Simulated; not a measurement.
**Run report: B$_{2}$H$_{2}$ClO, nudged elastic band**

System: B$_{2}$H$_{2}$ClO, multiplicity 2, SMILES OB[B]Cl.
Method: UKS B3LYP-D4/def2-mTZVP.

One setting was made poor on purpose. It belongs to a series of runs on one base structure; here: band between the two ends. Figures and captions count atoms from 1; the log counts them from 0 in places.

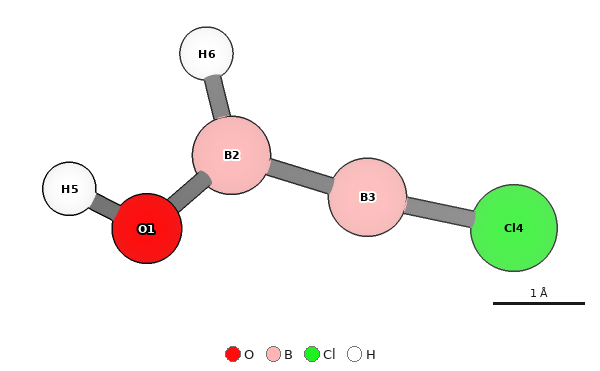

The structure as given in the input (ball-and-stick view, seen at a tilt; atoms are numbered from 1 in the order of the input).

**The input**
```yaml
crystal:
  periodic: [false, false, false]
  atoms:
    - { symbol: O, position_ang: [0.190975, 0.827755, -1.202842] }
    - { symbol: B, position_ang: [0.180792, 0.288927, 0.064175] }
    - { symbol: B, position_ang: [-0.527682, -1.094953, 0.429467] }
    - { symbol: Cl, position_ang: [-1.224011, -2.540334, 0.974328] }
    - { symbol: H, position_ang: [0.663153, 1.668288, -1.245887] }
    - { symbol: H, position_ang: [0.716773, 0.850327, 0.980768] }
magnetization:
  spin_polarized: true
  initial_magnetization: 1
basis:
  gaussian: { orbitals: def2-mTZVP }
hamiltonian:
  xc: b3lyp
  dispersion: d4
neb:
  order_check: false
  images: 3
  f_tol: 0.05
  max_iterations: 60
  climbing: true
  final_atoms:
    - { symbol: O, position_ang: [0.52108073, 1.20818792, -0.87486302] }
    - { symbol: B, position_ang: [0.30761353, 0.43759818, 0.2432869] }
    - { symbol: B, position_ang: [-0.57756231, -0.88997773, 0.40266713] }
    - { symbol: Cl, position_ang: [-1.16279219, -2.46433321, 0.65056652] }
    - { symbol: H, position_ang: [0.11224457, 0.87589753, -1.68361264] }
    - { symbol: H, position_ang: [0.79941566, 0.83263731, 1.26196411] }
  initial_path:
    images:
      - { positions_ang: [[0.190975, 0.827755, -1.202842], [0.180792, 0.288927, 0.064175], [-0.527682, -1.094953, 0.429467], [-1.224011, -2.540334, 0.974328], [0.663153, 1.668288, -1.245887], [0.716773, 0.850327, 0.980768]] }
      - { positions_ang: [[0.11373587, 1.01489595, -1.07029439], [0.14258007, 0.34693355, 0.12619881], [-0.52553226, -1.05109612, 0.39229769], [-1.14302798, -2.51303433, 0.89383713], [0.70535199, 1.36999707, -1.40406611], [0.7068923, 0.83231388, 1.06203587]] }
      - { positions_ang: [[0.03649674, 1.20203691, -0.93774678], [0.10436815, 0.40494009, 0.18822261], [-0.52338251, -1.00723923, 0.35512838], [-1.06204496, -2.48573466, 0.81334626], [0.74755099, 1.07170614, -1.56224523], [0.6970116, 0.81430075, 1.14330375]] }
      - { positions_ang: [[0.27878873, 1.20511241, -0.9063049], [0.20599084, 0.42126913, 0.21575476], [-0.55047241, -0.94860848, 0.37889776], [-1.11241857, -2.47503393, 0.73195639], [0.42989778, 0.97380183, -1.62292893], [0.74821363, 0.82346903, 1.20263393]] }
      - { positions_ang: [[0.52108073, 1.20818792, -0.87486302], [0.30761353, 0.43759818, 0.2432869], [-0.57756231, -0.88997773, 0.40266713], [-1.16279219, -2.46433321, 0.65056652], [0.11224457, 0.87589753, -1.68361264], [0.79941566, 0.83263731, 1.26196411]] }
```

Launched with:
```bash
dft run input.yaml --threads 2 --pin off --max-ram 3072MiB --backend cpu --events-out ev --progress --plain --runs-dir out
```

**What the program printed**
```
Engine: dft, x86_64-unknown-linux-gnu
Functional definition: B3LYP
  parameter a0 = 0.2
  parameter ax = 0.72
  parameter ac = 0.81
  exchange = (1 - a0 - ax)*slater_x + ax*b88_x + a0*exact_x
  correlation = (1 - ac)*vwn_rpa_c + ac*lyp_c
895 factors; integrals over basis functions are off by at most 6.3e-4 eV
mean field evaluation 1: about -15950.0105 eV, gradient 4.0e1 eV
mean field evaluation 2: about -15930.3263 eV, gradient 7.9e1 eV
mean field evaluation 4: about -15956.5384 eV, gradient 5.9e0 eV
mean field evaluation 8: about -15956.7650 eV, gradient 4.3e-1 eV
mean field evaluation 16: about -15956.7664 eV, gradient 9.1e-5 eV
mean field -15956.76643041 eV, -586.4003504329 hartree, gradient 3.1e-5 eV, S^2 0.752654; 2 other end points of the search recorded, 0 dependent functions left out
the calculation of the forces begins
reference -15956.76667199 eV, -586.4003593107 hartree; 19, 18 occupied and 71, 72 virtual orbitals, 895 factors
895 factors; integrals over basis functions are off by at most 6.1e-4 eV
mean field evaluation 32: about -15956.7311 eV, gradient 1.1e-1 eV
mean field -15956.73115853 eV, -586.3990542150 hartree, gradient 2.7e-5 eV, S^2 0.752972; 2 other end points of the search recorded, 0 dependent functions left out
[... from here on the field's lines of each further geometry are left out, up to the last ...]
NEB iter   1: max|band force component| = 1.928e1 eV/Å  barrier→ = 1.8882 eV  barrier← = 1.8540 eV  Δτ_max = 0.1478 Å  (218 SCF iters)
NEB iter   2: max|band force component| = 8.490e-1 eV/Å  barrier→ = 0.4641 eV  barrier← = 0.4299 eV  Δτ_max = 0.0912 Å  (109 SCF iters)
NEB iter   3: max|band force component| = 4.758e-1 eV/Å  barrier→ = 0.4608 eV  barrier← = 0.4266 eV  CI = image 2  Δτ_max = 0.0591 Å  (110 SCF iters)
NEB iter   4: max|band force component| = 2.693e-1 eV/Å  barrier→ = 0.4387 eV  barrier← = 0.4045 eV  CI = image 2  Δτ_max = 0.0187 Å  (110 SCF iters)
NEB iter   5: max|band force component| = 1.067e-1 eV/Å  barrier→ = 0.4377 eV  barrier← = 0.4035 eV  CI = image 2  Δτ_max = 0.0224 Å  (109 SCF iters)
NEB iter   6: max|band force component| = 7.405e-2 eV/Å  barrier→ = 0.4364 eV  barrier← = 0.4022 eV  CI = image 2  Δτ_max = 0.0128 Å  (107 SCF iters)
the calculation of the forces begins
reference -15956.58737120 eV, -586.3937701283 hartree; 19, 18 occupied and 71, 72 virtual orbitals, 895 factors
895 factors; integrals over basis functions are off by at most 7.4e-4 eV
mean field evaluation 320: about -15956.3303 eV, gradient 3.9e-2 eV
mean field -15956.33032161 eV, -586.3843237302 hartree, gradient 2.4e-5 eV, S^2 0.752347; 3 other end points of the search recorded, 0 dependent functions left out
the calculation of the forces begins
reference -15956.33056734 eV, -586.3843327605 hartree; 19, 18 occupied and 71, 72 virtual orbitals, 895 factors
NEB iter   7: max|band force component| = 4.700e-2 eV/Å  barrier→ = 0.4361 eV  barrier← = 0.4019 eV  CI = image 2  Δτ_max = 0.0000 Å  (230 SCF iters)
```

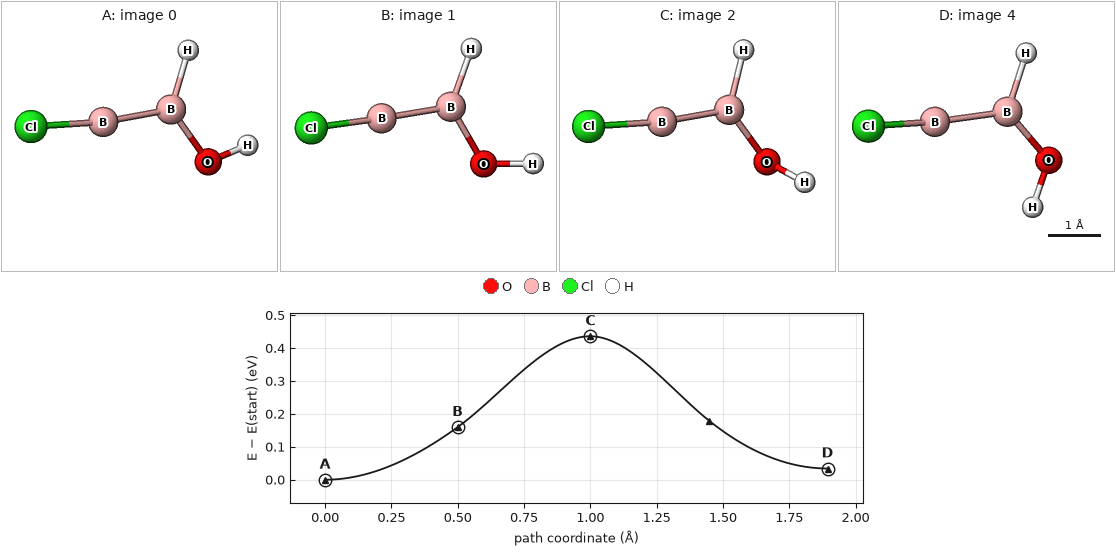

Images of the last band (counted from 0; ball-and-stick, seen at a tilt) above the energy along the path; the line is a cubic interpolation that uses the forces. The highest image is number 2, 0.436 eV above the start and 0.402 eV above the end (the climbing image); the end lies 0.034 eV above the start. The path is 1.89 Å long. The band converged in 7 iterations.

```
Total energy: -15956.49169735 eV, -586.3902541789 hartree
Atom 0 at     0.045735     1.188535    -0.953199 Å, force    -0.017569     0.023377    -0.012670 eV/Å
Atom 1 at     0.150125     0.427252     0.206232 Å, force     0.000179    -0.020023     0.037727 eV/Å
Atom 2 at    -0.475946    -1.032023     0.407019 Å, force    -0.008490    -0.035253     0.004604 eV/Å
Atom 3 at    -1.135835    -2.547679     0.781393 Å, force     0.009111     0.029553    -0.008531 eV/Å
Atom 4 at     0.723302     1.096685    -1.630133 Å, force     0.015269    -0.003560    -0.019904 eV/Å
Atom 5 at     0.692619     0.867240     1.188696 Å, force     0.001499     0.005905    -0.001225 eV/Å
Dipole moment:     0.109207    -0.356570    -0.109245 e Å
this run last wrote the band of iteration 7 to [file]
```

**The last band as extended XYZ (Å, eV, eV/Å)**
```
6
Properties=species:S:1:pos:R:3:forces:R:3 image=0 energy=-15956.92751
O     0.1910    0.8278   -1.2028    0.0037  -0.0012   0.0036
B     0.1808    0.2889    0.0642   -0.0041   0.0034   0.0001
B    -0.5277   -1.0950    0.4295   -0.0009  -0.0007  -0.0047
Cl   -1.2240   -2.5403    0.9743   -0.0018  -0.0052   0.0037
H     0.6632    1.6683   -1.2459   -0.0004   0.0028  -0.0034
H     0.7168    0.8503    0.9808    0.0034   0.0010   0.0007
6
Properties=species:S:1:pos:R:3:forces:R:3 image=1 energy=-15956.76747
O     0.0176    0.9242   -1.0899   -0.0189  -0.3826  -0.1771
B     0.1467    0.3820    0.1769   -0.0101  -0.0552  -0.0410
B    -0.5431   -1.0287    0.4717   -0.0820  -0.0034   0.0915
Cl   -1.1592   -2.5685    0.8091   -0.0530  -0.0247   0.0427
H     0.7762    1.3983   -1.4425    0.0613   0.4241   0.2516
H     0.7617    0.8925    1.0747    0.1028   0.0419  -0.1677
6
Properties=species:S:1:pos:R:3:forces:R:3 image=2 energy=-15956.49145
O     0.0457    1.1885   -0.9532   -0.0176   0.0234  -0.0127
B     0.1501    0.4273    0.2062    0.0002  -0.0200   0.0377
B    -0.4759   -1.0320    0.4070   -0.0085  -0.0353   0.0046
Cl   -1.1358   -2.5477    0.7814    0.0091   0.0296  -0.0085
H     0.7233    1.0967   -1.6301    0.0153  -0.0036  -0.0199
H     0.6926    0.8672    1.1887    0.0015   0.0059  -0.0012
6
Properties=species:S:1:pos:R:3:forces:R:3 image=3 energy=-15956.74781
O     0.3072    1.3097   -0.8473    0.4813   0.1809   0.1317
B     0.2140    0.4252    0.2025    0.0579   0.0231   0.0430
B    -0.4631   -1.0121    0.3608    0.0530  -0.0099  -0.1024
Cl   -1.1778   -2.4916    0.7883    0.0388   0.0376  -0.0297
H     0.4138    0.9691   -1.7386   -0.4295  -0.2402  -0.1698
H     0.7059    0.7998    1.2343   -0.2015   0.0085   0.1272
6
Properties=species:S:1:pos:R:3:forces:R:3 image=4 energy=-15956.89331
O     0.5211    1.2082   -0.8749    0.0001  -0.0035  -0.0044
B     0.3076    0.4376    0.2433    0.0016   0.0074   0.0055
B    -0.5776   -0.8900    0.4027    0.0013   0.0057  -0.0018
Cl   -1.1628   -2.4643    0.6506   -0.0037  -0.0114   0.0024
H     0.1122    0.8759   -1.6836    0.0001   0.0036  -0.0038
H     0.7994    0.8326    1.2620    0.0006  -0.0019   0.0022
```

**Key numbers**

| quantity | value |
| --- | --- |
| outcome | converged |
| highest image above the start | 0.436 eV |
| highest image above the end | 0.402 eV |
| hardware | 2 threads of AMD EPYC (Zen 5), 16 GiB of memory available, shared host |
| wall time | 22 s (CPU time 42 s) |
| peak memory | 0.24 GiB |

A deliberately poor setting: few images. Whether the highest image is a saddle point, and of what order, was not checked.
